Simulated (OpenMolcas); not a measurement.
# HfH2Cl2O2 (SMILES Cl[Hf](Cl)(O)O), step by step, part 2 of 3

OpenMolcas 26.06. Earlier steps stand in the parts before.

## (5) An energy scan at SC-NEVPT2(2,2)/ANO-R1 (sfX2C, RICD fitting, pt2 variant SC-NEVPT2) (run 4)

File step4.input:

```
>>> COPY $CurrDir/step2.RasOrb $Project.RasOrb
>>> ForEach K in (1, 2, 3, 4, 5, 6, 7, 8, 9)
&GATEWAY
COORD = $CurrDir/point$K.xyz
BASIS = ANO-R1
GROUP = NoSym
RICD
&SEWARD
&RASSCF
FILEORB = $Project.RasOrb
SPIN = 1
NACTEL = 2 0 0
INACTIVE = 61
RAS2 = 2
ORBLISTING = Nothing
ORBAPPEAR = Compact
&CASPT2
SC-NEVPT2
FROZEN = 42
>>> EndDo
```

On the command line:

```bash
$ export MOLCAS_MEM=1860
$ pymolcas step4.input > step4.log
```

Output:

```text
--- Start Module: gateway ---

                                              &GATEWAY

                       available to each process: 1.9 GB of memory, 1 thread

++    Symmetry information:
      ---------------------

                    Character Table for C1

                             E
                    a        1  x, y, xy, Rz, z, xz, Ry, yz, Rx, I
--

++    Basis set information:
      ----------------------

      Basis set label: CL.ANO-R...4S3P1D.

      Electronic valence basis set:
      ------------------
      Associated Effective Charge  17.000000 au
      Associated Actual Charge     17.000000 au
      Nuclear Model: Finite nucleus - Gaussian distribution
        Gaussian exponent, Xi/bohr**(-2):  3.84638E+08

      Shell  nPrim  nBasis  Cartesian Spherical Contaminant
         s      17       4        X
         p      11       3        X
         d       7       1                 X

      Basis set label: HF.ANO-R...7S5P4D2F.

      Electronic valence basis set:
      ------------------
      Associated Effective Charge  72.000000 au
      Associated Actual Charge     72.000000 au
      Nuclear Model: Finite nucleus - Gaussian distribution
        Gaussian exponent, Xi/bohr**(-2):  1.50087E+08

      Shell  nPrim  nBasis  Cartesian Spherical Contaminant
         s      25       7        X
         p      20       5        X
         d      15       4                 X
         f      10       2                 X

      Basis set label: CL.ANO-R...4S3P1D.

      Electronic valence basis set:
      ------------------
      Associated Effective Charge  17.000000 au
      Associated Actual Charge     17.000000 au
      Nuclear Model: Finite nucleus - Gaussian distribution
        Gaussian exponent, Xi/bohr**(-2):  3.84638E+08

      Shell  nPrim  nBasis  Cartesian Spherical Contaminant
         s      17       4        X
         p      11       3        X
         d       7       1                 X

      Basis set label: O.ANO-R...3S2P1D.

      Electronic valence basis set:
      ------------------
      Associated Effective Charge   8.000000 au
      Associated Actual Charge      8.000000 au
      Nuclear Model: Finite nucleus - Gaussian distribution
        Gaussian exponent, Xi/bohr**(-2):  5.86314E+08

      Shell  nPrim  nBasis  Cartesian Spherical Contaminant
         s      13       3        X
         p       8       2        X
         d       4       1                 X

      Basis set label: H.ANO-R...2S1P.

      Electronic valence basis set:
      ------------------
      Associated Effective Charge   1.000000 au
      Associated Actual Charge      1.000000 au
      Nuclear Model: Finite nucleus - Gaussian distribution
        Gaussian exponent, Xi/bohr**(-2):  2.12482E+09

      Shell  nPrim  nBasis  Cartesian Spherical Contaminant
         s       7       2        X
         p       4       1        X
--

++    Molecular structure info:
      -------------------------

                    ************************************************
                    **** Cartesian Coordinates / bohr, angstrom ****
                    ************************************************

     Center  Label                x              y              z                     x              y              z
        1      CL1             -2.790120      -3.983957      -0.118425             -1.476468      -2.108219      -0.062668
        2      HF2              0.148517      -0.636836      -0.168522              0.078592      -0.336999      -0.089178
        3      CL3              4.294595      -2.230102      -0.504024              2.272602      -1.180119      -0.266718
        4      O4              -0.524074       1.458001      -2.997801             -0.277328       0.771541      -1.586368
        5      O5              -0.142689       1.211071       2.888412             -0.075508       0.640871       1.528482
        6      H6              -0.864002       2.586997      -4.105260             -0.457210       1.368980      -2.172410
        7      H7              -0.350144       2.351672       4.263169             -0.185288       1.244451       2.255972

                    ***************************************
                    *    InterNuclear Distances / bohr    *
                    ***************************************

               1 CL1           2 HF2           3 CL3           4 O4            5 O5            6 H6
    1 CL1      0.000000
    2 HF2      4.454359        0.000000
    3 CL3      7.308754        4.454326        0.000000
    4 O4       6.560539        3.584068        6.560534        0.000000
    5 O5       6.560356        3.583910        6.560472        5.903722        0.000000
    6 H6       7.923523        5.188083        7.923665        1.617606        7.164141        0.000000
    7 H7       8.080349        5.368401        8.080370        7.317827        1.798323        8.387493

               7 H7
    7 H7       0.000000

                    *******************************************
                    *    InterNuclear Distances / angstrom    *
                    *******************************************

[... 142 lines left out ...]
                                         RASSCF iterations: Energy and convergence statistics
[... 23 lines left out ...]
      conf/sym  11     Coeff  Weight
[... 24 lines left out ...]
      Final state energy(ies):
[... 128 lines left out ...]
      Spin density orbitals for root   1 are written to the SPDORB.1 file
[... 93 lines left out ...]
      Reference energy:      -16146.9274275987
[... 16 lines left out ...]
      Total energy:          -16147.7155978637
[... 304 lines left out ...]
      Convergence after 12 iterations
[... 16 lines left out ...]
      Natural orbitals and occupation numbers for root  1
[... 23 lines left out ...]
::    RASSCF root number  1 Total energy: -16146.94008189
[... 137 lines left out ...]
 ###    WARNING: User changed nr of frozen orbitals.                         ###
[... 84 lines left out ...]
      Total energy:          -16147.7297450842
[... 15 lines left out ...]
      Reference weight:           0.79149
[... 310 lines left out ...]
      Note: transformation to natural orbitals
[... 12 lines left out ...]
      *                                                    Final results                                                     *
[... 20 lines left out ...]
      Von Neumann Entropy (Root   1) =  0.08962
[... 182 lines left out ...]
      Imaginary shift                            0.00
[... 40 lines left out ...]
      Reference weight:           0.79005
[... 27 lines left out ...]
::    SC-NEVPT2 Root  1     Total energy: -16147.72288313
[... 299 lines left out ...]
      printout of CI-coefficients larger than  0.05 for root  1
[... 12 lines left out ...]
++    Final optimization conditions:
[... 46 lines left out ...]
      Dipole Moment (debye):
[... 171 lines left out ...]
 Compute H0 matrices for state    1
[... 29 lines left out ...]
  FINAL SC-NEVPT2 RESULT:
[... 229 lines left out ...]
      Nuclear repulsion energy = 1047.17359244
[... 91 lines left out ...]
      energy=  -16146.857049
[... 15 lines left out ...]
      RASSCF energy for state  1                 -16146.85704856
[... 137 lines left out ...]
      Natural orbitals for root   1 are written to the RASORB.1 file
[... 92 lines left out ...]
  FINAL PC-NEVPT2 RESULT:
[... 15 lines left out ...]
      Reference energy:      -16146.8570485615
[... 296 lines left out ...]
                                         RASSCF iterations: Energy and convergence statistics
[... 23 lines left out ...]
      conf/sym  11     Coeff  Weight
[... 24 lines left out ...]
      Final state energy(ies):
[... 128 lines left out ...]
      Spin density orbitals for root   1 are written to the SPDORB.1 file
[... 93 lines left out ...]
      Reference energy:      -16146.8060212561
[... 16 lines left out ...]
      Total energy:          -16147.5899076885
[... 304 lines left out ...]
      Convergence after 18 iterations
[... 16 lines left out ...]
      Natural orbitals and occupation numbers for root  1
[... 23 lines left out ...]
::    RASSCF root number  1 Total energy: -16146.76550891
[... 137 lines left out ...]
 ###    WARNING: User changed nr of frozen orbitals.                         ###
[... 84 lines left out ...]
      Total energy:          -16147.5389219217
[... 15 lines left out ...]
      Reference weight:           0.79021
[... 310 lines left out ...]
      Note: transformation to natural orbitals
[... 12 lines left out ...]
      *                                                    Final results                                                     *
[... 20 lines left out ...]
      Von Neumann Entropy (Root   1) =  0.97446
[... 181 lines left out ...]
      Imaginary shift                            0.00
[... 40 lines left out ...]
      Reference weight:           0.79797
[... 27 lines left out ...]
::    SC-NEVPT2 Root  1     Total energy: -16147.50047226
[... 299 lines left out ...]
      printout of CI-coefficients larger than  0.05 for root  1
[... 12 lines left out ...]
++    Final optimization conditions:
[... 46 lines left out ...]
      Dipole Moment (debye):
[... 75 lines left out ...]
      NBO located      1.000 non-bonded electrons on atom HF2
      NBO located      1.000 non-bonded electrons on atom HF2
      NBO located      0.997 non-bonded electrons on atom CL3
      NBO located      0.999 non-bonded electrons on atom CL3
      NBO located      1.000 non-bonded electrons on atom CL3
      NBO located      1.000 non-bonded electrons on atom CL3
      NBO located      1.000 non-bonded electrons on atom CL3
      NBO located      1.000 non-bonded electrons on atom CL3
      NBO located      1.000 non-bonded electrons on atom O4
      NBO located      0.948 non-bonded electrons on atom O5
      NBO located      0.998 non-bonded electrons on atom O5
      NBO located      1.010 non-bonded electrons on atom O5
      The remaining   13.804 electrons are to be considered as diffuse
--

--

      Average orbitals are written to the RASORB file
      Natural orbitals for root   1 are written to the RASORB.1 file
      Spin density orbitals for root   1 are written to the SPDORB.1 file

--- Stop Module: rasscf /rc=_RC_ALL_IS_WELL_ ---
--- Module rasscf spent 11 seconds ---

--- Start Module: caspt2 ---

                                              &CASPT2

                       available to each process: 1.9 GB of memory, 1 thread

 ###############################################################################
 ###    WARNING: User changed nr of frozen orbitals.                         ###
 ###############################################################################

++    Wave function specifications:
      -----------------------------

      Number of closed shell electrons          38
      Number of electrons in active shells       2
      Max number of holes in RAS1 space          0
      Max number of electrons in RAS3 space      0
      Number of inactive orbitals               19
      Number of active orbitals                  2
      Number of secondary orbitals              67
      Spin quantum number                      0.0
      State symmetry                             1
      Number of CSFs                             3
      Number of CASSCF root(s) available         1
      NEVPT2 state passed to geometry opt.       1
      A file JOBMIX will be created
      This is a CASSCF or RASSCF reference function
--

++    Orbital specifications:
      -----------------------

      Symmetry species                           1
                                                 a
      Frozen orbitals                           42
      Inactive orbitals                         19
      Active orbitals                            2
      Secondary orbitals                        67
      Deleted orbitals                           0
      Number of basis functions                130
--

++    NEVPT2 specifications:
      ----------------------

      Type of calculation                        SS-NEVPT2
      Internal contraction for energies          partially and strongly contracted
                                                 (PC-NEVPT2 and SC-NEVPT2)
      Denominator threshold for SC-NEVPT2        1.00E-09
      Fock operator                              state-specific
      0th-order Hamiltonian                      DYALL
      IPEA shift                                 0.00
      Real shift                                 0.00
      Imaginary shift                            0.00
      The input orbitals will be transformed to quasi-canonical
--

--------------------------------------------------------------------------------
 Estimated memory requirements:
  POLY3 :                   250070
  RHS:                     1146616
  SIGMA :                  1115640
  PRPCTL:                        0
 Available workspace:    232483786

++ NEVPT2 computation for group   1

********************************************************************************
 Multi-State initialization phase begins for group   1
--------------------------------------------------------------------------------
********************************************************************************
 Compute H0 matrices for state    1
--------------------------------------------------------------------------------
--------------------------------------------------------------------------------
 H0 matrices have been computed.

********************************************************************************
  NEVPT2 EQUATION SOLUTION
--------------------------------------------------------------------------------

  Total nr of NEVPT2 parameters:
   Before reduction:     1050515
   After  reduction:     1037589

 Variance of |WF0>:       2.8403874226
-----------------------------------------------------------------------------------------------------------------------------

  FINAL PC-NEVPT2 RESULT:

      Reference energy:      -16146.7511371809
      E2 (Non-variational):      -0.7519070398
      E2 (Variational):          -0.7519070398
      Total energy:          -16147.5030442207
      Residual norm:              0.0000000000
      Reference weight:           0.79846

      Contributions to the PC-NEVPT2 correlation energy
      Active & Virtual Only:         -0.0000570088
      One Inactive Excited:          -0.0452010517
      Two Inactive Excited:          -0.7066489794

  FINAL SC-NEVPT2 RESULT:

      Reference energy:      -16146.7511371809
      E2 (Non-variational):      -0.7518968393
      E2 (Variational):          -0.7518968393
      Total energy:          -16147.5030340201
      Residual norm:              0.0000000000
      Reference weight:           0.79848

      Contributions to the SC-NEVPT2 correlation energy
      Active & Virtual only:         -0.0000570496
      One Inactive Excited:          -0.0451908423
      Two Inactive Excited:          -0.7066489473

   (Skip denominator check etc. with SC-NEVPT2 wavefunction)

   (Skipping property calculation,
    use PROP keyword to activate)
--

  Total SC-NEVPT2 energies:
::    SC-NEVPT2 Root  1     Total energy: -16147.50303402

  A NEW JOBIPH FILE NAMED 'JOBMIX' IS PREPARED.
********************************************************************************
--- Stop Module: caspt2 /rc=_RC_ALL_IS_WELL_ ---
--- Module caspt2 spent 2 seconds ---

>>> END FOREACH

.##################.
.# Happy landing! #.
.##################.

    Timing: Wall=404.61 User=382.48 System=21.01
```

Run time: 6.8 min. Hardware: 1 thread of Intel Xeon 6975P-C (Granite Rapids), shared host; peak memory 0.53 GiB.

The scan, from its lowest point:

```
H6–O4 (Å)  energy (kJ/mol)
    0.856             36.9
    0.952              0.0
    1.047             17.8
    1.190             92.1
    1.380            217.0
    1.618            366.9
    1.903            501.4
    2.284            601.7
    2.855            595.0
```

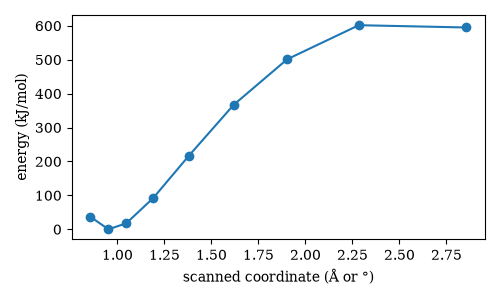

Energy along the scan.

(Continued in part 3 of 3.)
